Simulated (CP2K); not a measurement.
# CH4AlClO (SMILES C[O][AlH][Cl]): B3LYP/6-31G(d) (spherical functions)

Aim: the vertical singlet–triplet gap of CH4AlClO at B3LYP/6-31G* (spherical functions), from 2 runs. 

The calculation is run with CP2K 2026.2.

11 further runs of the same task are left out: 6 that didn't finish, 5 set aside as unsound or not needed. Runs told in other sessions of the task aren't counted.

### Step 1. The structure to begin with

CH4AlClO: 8 atoms, total charge 0, spin state singlet. As SMILES, `C[O][AlH][Cl]`. The coordinates come from a PBE0-D4/def2-TZVP relaxation. This is one conformer, not always the lowest.

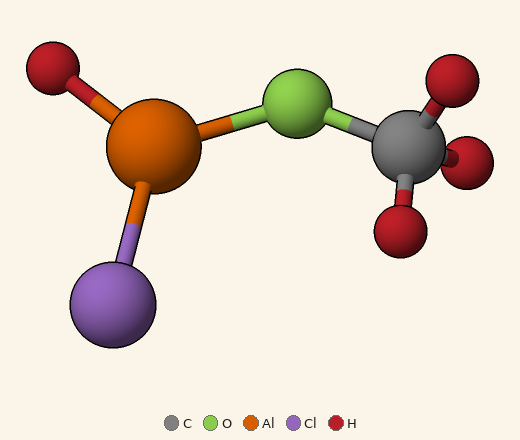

The structure, seen from a chosen angle (carbon grey, oxygen green, aluminium orange, chlorine purple, hydrogen red).

### Step 2. The energy at B3LYP/6-31G(d) (spherical functions)

Input file job.inp:

```
&FORCE_EVAL
   METHOD QUICKSTEP
   &DFT
      BASIS_SET_FILE_NAME ./6_31gs.basis
      POTENTIAL_FILE_NAME POTENTIAL
      &QS
         METHOD GAPW
         EPS_DEFAULT 1.0E-10
      &END QS
      &MGRID
         CUTOFF 280
         REL_CUTOFF 50
         NGRIDS 4
      &END MGRID
      &POISSON
         PERIODIC NONE
         POISSON_SOLVER MULTIPOLE
      &END POISSON
      &SCF
         SCF_GUESS ATOMIC
         EPS_SCF 1.0E-07
         MAX_SCF 150
         ADDED_MOS 5
         &DIAGONALIZATION
            ALGORITHM STANDARD
         &END DIAGONALIZATION
         &MIXING
            METHOD DIRECT_P_MIXING
            ALPHA 0.4
         &END MIXING
      &END SCF
      &XC
         &XC_FUNCTIONAL
            &HYB_GGA_XC_B3LYP
            &END HYB_GGA_XC_B3LYP
         &END XC_FUNCTIONAL
         &HF
            FRACTION 0.2
            &SCREENING
               EPS_SCHWARZ 1.0E-10
            &END SCREENING
            &MEMORY
               MAX_MEMORY 1050
            &END MEMORY
         &END HF
      &END XC
      &PRINT
         &MOMENTS
            PERIODIC F
            REFERENCE COM
            MAX_MOMENT 1
         &END MOMENTS
         &MO ON
            ENERGIES T
            OCCUPATION_NUMBERS T
            NDIGITS 6
            &EACH
               QS_SCF 0
            &END EACH
            ADD_LAST NUMERIC
         &END MO
         &LOWDIN ON
         &END LOWDIN
         &HIRSHFELD OFF
         &END HIRSHFELD
         &MO_MOLDEN ON
            NDIGITS 8
         &END MO_MOLDEN
      &END PRINT
   &END DFT
   &SUBSYS
      &CELL
         ABC 9.9 11.6 9.1
         PERIODIC NONE
      &END CELL
      &COORD
         C      5.477700     7.341050     4.811950
         O      5.990800     6.142450     4.302950
         Al     5.448900     4.570750     4.122350
         Cl     3.516500     4.082650     4.773350
         H      5.463900     8.102850     4.026450
         H      4.459000     7.226650     5.198950
         H      6.115700     7.703050     5.623950
         H      6.383500     3.497150     3.476050
      &END COORD
      &KIND C
         BASIS_SET 6-31Gs
         POTENTIAL ALL
         LEBEDEV_GRID 194
         RADIAL_GRID 100
      &END KIND
      &KIND O
         BASIS_SET 6-31Gs
         POTENTIAL ALL
         LEBEDEV_GRID 194
         RADIAL_GRID 100
      &END KIND
      &KIND Al
         BASIS_SET 6-31Gs
         POTENTIAL ALL
         LEBEDEV_GRID 194
         RADIAL_GRID 100
      &END KIND
      &KIND Cl
         BASIS_SET 6-31Gs
         POTENTIAL ALL
         LEBEDEV_GRID 194
         RADIAL_GRID 100
      &END KIND
      &KIND H
         BASIS_SET 6-31Gs
         POTENTIAL ALL
         LEBEDEV_GRID 194
         RADIAL_GRID 100
      &END KIND
   &END SUBSYS
&END FORCE_EVAL

&GLOBAL
   PROJECT_NAME job
   RUN_TYPE ENERGY
   PRINT_LEVEL MEDIUM
&END GLOBAL
```

Command:

```console
$ OMP_NUM_THREADS=1 cp2k.psmp -i job.inp -o job.out
```

Standard output:

```text
CP2K| version string:                                       CP2K version 2026.2
[...]
 GLOBAL| Method name                                                        CP2K
[...]
 GLOBAL| Run type                                                         ENERGY
[...]
 DFT| Spin restricted Kohn-Sham (RKS) calculation                            RKS
 DFT| Multiplicity                                                             1
[...]
 DFT| Charge                                                                   0
[...]
 FUNCTIONAL| HYB_GGA_XC_B3LYP:
[...]
 QS| Method:                                                                GAPW
[...]
 QS| Density cutoff [a.u.]:                                                140.0
[...]
 QS| Relative density cutoff [a.u.]:                                        25.0
[...]
                             - Atoms:                                          8
[...]
                             - Spherical basis functions:                     72
[...]
 Number of electrons:                                                         48
[...]
     1 P_Mix/Diag. 0.40E+00   10.7     0.58132479      -818.8201925230 -8.19E+02
[...]
    17 DIIS/Diag.  0.80E-07    3.0     0.00000004      -818.4661287678  5.68E-13
  *** SCF run converged in    17 steps ***
[...]
  Overlap energy of the core charge distribution:               0.00000237662927
  Self energy of the core charge distribution:               -412.44945532307418
  Core Hamiltonian energy:                                   -410.07308482529459
  Hartree energy:                                             108.96470673813532
  Exchange-correlation energy:                                -12.41930889474923
  Hartree-Fock Exchange energy:                               -12.12952426968016
[...]
                     Mulliken Population Analysis
 #  Atom  Element  Kind  Atomic population                           Net charge
       1     C        1          6.183249                             -0.183249
       2     O        2          8.569284                             -0.569284
       3     Al       3         12.346528                              0.653472
       4     Cl       4         17.279523                             -0.279523
       5     H        5          0.850380                              0.149620
       6     H        5          0.852296                              0.147704
       7     H        5          0.850375                              0.149625
       8     H        5          1.068365                             -0.068365
 # Total charge                             48.000000                  0.000000
[...]
  Dipole moment [Debye]
    X=  0.6571759E+00 Y=  0.1186244E+01 Z=  0.3477702E-01  Total=      1.3565636
 ENERGY| Total FORCE_EVAL ( QS ) energy [hartree]           -818.466128767832629
[...]
```

Run time: 61 s. Hardware: 1 thread of Intel Xeon Platinum 8175M at 2.50GHz (Skylake/Cascade Lake), shared host; peak memory 0.64 GiB.

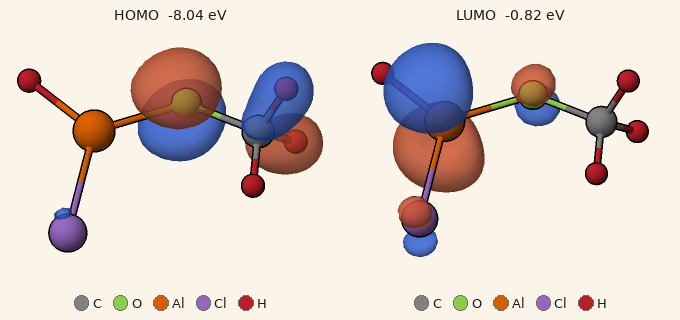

Frontier orbitals of this run, surfaces at ±0.2 Å^-3/2.

### Step 3. The triplet, same level

Input file qs.inp:

```
&global
   project_name qs
   run_type ENERGY
   print_level MEDIUM
&end global

&force_eval
   method QS
   &dft
      basis_set_file_name ./6_31gs.basis
      potential_file_name POTENTIAL
      charge 0
      multiplicity 3
      uks T
      &qs
         method GAPW
         eps_default 1.0E-10
      &end qs
      &mgrid
         cutoff 280
         rel_cutoff 50
         ngrids 4
      &end mgrid
      &poisson
         periodic NONE
         poisson_solver MULTIPOLE
      &end poisson
      &scf
         scf_guess ATOMIC
         eps_scf 1.0E-07
         max_scf 40
         &ot ON
            minimizer DIIS
            preconditioner FULL_ALL
         &end ot
         &outer_scf
            eps_scf 1.0E-07
            max_scf 10
         &end outer_scf
      &end scf
      &xc
         &xc_functional
            &hyb_gga_xc_b3lyp
            &end hyb_gga_xc_b3lyp
         &end xc_functional
         &hf
            fraction 0.2
            &screening
               eps_schwarz 1.0E-10
               screen_on_initial_p F
            &end screening
            &interaction_potential
               potential_type COULOMB
            &end interaction_potential
            &memory
               max_memory 1050
            &end memory
         &end hf
      &end xc
      &print
         &moments
            periodic F
            reference COM
            max_moment 1
         &end moments
         &mo_cubes
            nlumo 3
            nhomo -1
            write_cube F
         &end mo_cubes
         &lowdin ON
         &end lowdin
         &hirshfeld OFF
         &end hirshfeld
      &end print
   &end dft
   &subsys
      &cell
         abc [angstrom] 9.9 11.6 9.1
         periodic NONE
      &end cell
      &coord
         C      0.132200     1.250600     0.263000
         O      0.645300     0.052000    -0.246000
         Al     0.103400    -1.519700    -0.426600
         Cl    -1.829000    -2.007800     0.224400
         H      0.118400     2.012400    -0.522500
         H     -0.886500     1.136200     0.650000
         H      0.770200     1.612600     1.075000
         H      1.038000    -2.593300    -1.072900
      &end coord
      &topology
         &center_coordinates
         &end center_coordinates
      &end topology
      &kind C
         basis_set 6-31Gs
         potential ALL
         lebedev_grid 194
         radial_grid 100
      &end kind
      &kind O
         basis_set 6-31Gs
         potential ALL
         lebedev_grid 194
         radial_grid 100
      &end kind
      &kind Al
         basis_set 6-31Gs
         potential ALL
         lebedev_grid 194
         radial_grid 100
      &end kind
      &kind Cl
         basis_set 6-31Gs
         potential ALL
         lebedev_grid 194
         radial_grid 100
      &end kind
      &kind H
         basis_set 6-31Gs
         potential ALL
         lebedev_grid 194
         radial_grid 100
      &end kind
   &end subsys
&end force_eval
```

Command:

```console
$ OMP_NUM_THREADS=1 cp2k.psmp qs.inp > qs.out
```

Standard output (excerpt; [...] marks lines left out):

```text
CP2K| version string:                                       CP2K version 2026.2
[...]
 GLOBAL| Method name                                                        CP2K
[...]
 GLOBAL| Run type                                                         ENERGY
[...]
 DFT| Spin unrestricted (spin-polarized) Kohn-Sham calculation               UKS
 DFT| Multiplicity                                                             3
[...]
 DFT| Charge                                                                   0
[...]
 FUNCTIONAL| HYB_GGA_XC_B3LYP:
[...]
 QS| Method:                                                                GAPW
[...]
 QS| Density cutoff [a.u.]:                                                140.0
[...]
 QS| Relative density cutoff [a.u.]:                                        25.0
[...]
                             - Atoms:                                          8
[...]
                             - Spherical basis functions:                     72
[...]
 Number of electrons:                                                         25
[...]
     1 OT DIIS     0.15E+00   18.5     0.29617259      -752.7714748348 -7.53E+02
[...]
    38 OT DIIS     0.15E+00    5.6     0.00000009      -818.2401107831  1.25E-10
  *** SCF run converged in    38 steps ***
[...]
  Overlap energy of the core charge distribution:               0.00000237662927
  Self energy of the core charge distribution:               -412.44945532307418
  Core Hamiltonian energy:                                   -410.10126080217719
  Hartree energy:                                             109.03936018144900
  Exchange-correlation energy:                                -12.31754433873168
  Hartree-Fock Exchange energy:                               -12.09540010282092
[...]
                     Mulliken Population Analysis
 #  Atom  Element  Kind  Atomic population (alpha,beta) Net charge  Spin moment
       1     C        1         3.101721     3.111564    -0.213285    -0.009842
       2     O        2         4.455526     3.897395    -0.352921     0.558130
       3     Al       3         6.980690     5.949932     0.069378     1.030758
       4     Cl       4         8.694378     8.440604    -0.134983     0.253774
[...]
  Dipole moment [Debye]
    X=  0.2512516E+00 Y=  0.4867839E+01 Z=  0.1336753E+01  Total=      5.0542945
[...]
 HOMO - LUMO gap [eV] :    1.071461
 ENERGY| Total FORCE_EVAL ( QS ) energy [hartree]           -818.240110783138334
[...]
```

Wall time 7.7 min (1 thread of Intel Xeon Platinum 8175M at 2.50GHz (Skylake/Cascade Lake), shared host); peak memory 0.77 GiB.

### Step 4. Results

At B3LYP/6-31G* (spherical functions):

| quantity | value |
| --- | --- |
| singlet: total energy | -818.46613 Eh |
| singlet: dipole moment | 1.36 D |
| singlet: HOMO energy | -8.04 eV |
| singlet: LUMO energy | -0.82 eV |
| singlet: HOMO–LUMO gap | 7.22 eV |
| triplet: total energy | -818.24011 Eh |
| triplet: dipole moment | 5.05 D |
| triplet: HOMO energy (highest over α and β) | -2.40 eV |
| triplet: ⟨S²⟩ | 2.004 |
| vertical energy of the triplet above the singlet | 6.150 eV |

**Reading.** At this shape the triplet lies 6.15 eV (593 kJ/mol) above the singlet.
